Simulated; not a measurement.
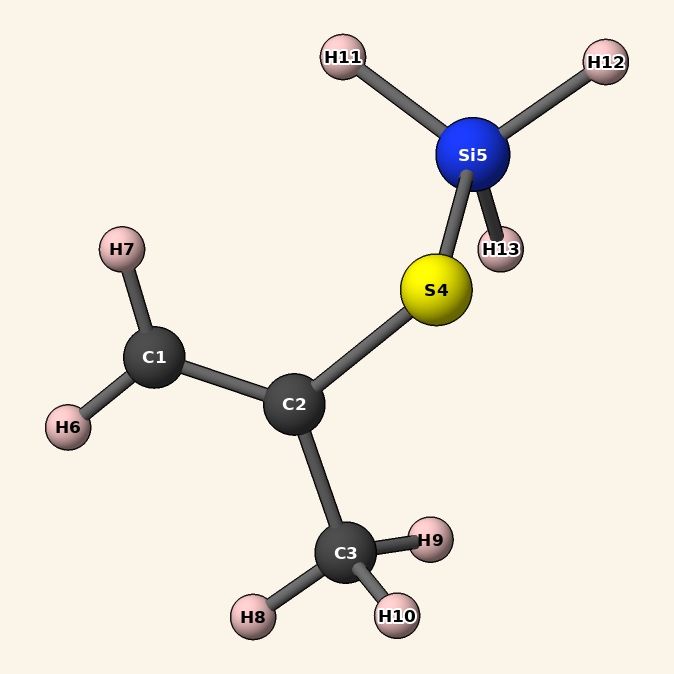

The questions are on Mulliken charges. The geometry was computed by an optimisation with PBE0-D4/def2-TZVP. No frequency run is at hand to confirm it as a minimum. Level of theory: RKS PBE-D4/def2-TZVPP.

List the Mulliken charges.

```csv
atom,value (e)
C1,−0.19
C2,0.06
C3,−0.21
S4,−0.21
Si5,0.23
H6,0.08
H7,0.10
H8,0.08
H9,0.10
H10,0.10
H11,−0.05
H12,−0.05
H13,−0.05
```

Mulliken values depend strongly on the basis set and can even reverse the polarity of a bond.

The PBE-D4/def2-TZVPP single point behind this (13 atoms in its input) took 3.4 s of wall time on 4 threads of Arm Neoverse V1. The host was shared, and the program was a development build.
